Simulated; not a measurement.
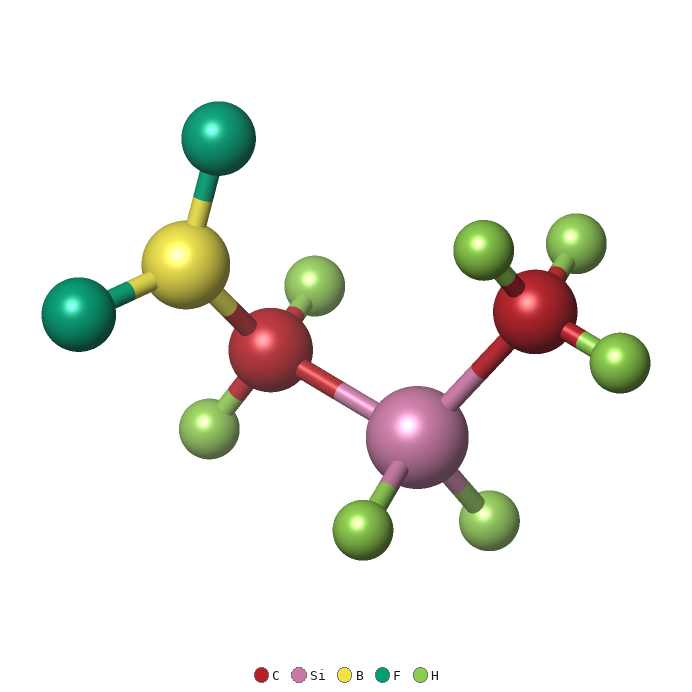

Ball-and-stick drawing of a structure. Every bond is drawn as one stick, whatever its order.

The computed structure is the end point of a PBE0-D4/def2-TZVP optimisation. No frequency run is at hand to confirm it as a minimum.

Description:

Formula C2H7BF2Si. Its SMILES string is `C[SiH2]CB(F)F`. It has no ring. Among its groups: Si–H bond. This geometry has C1 symmetry. Coordination: 2 C tetrahedral; 1 Si tetrahedral; 1 B trigonal planar.

Timing: the PBE0-D4/def2-TZVP relaxation behind this (13 atoms in its input) took 25 s (wall time) on one NVIDIA H100 GPU, with 2 threads of AMD EPYC 7R13. The host and GPU were shared, and the program was a development build.
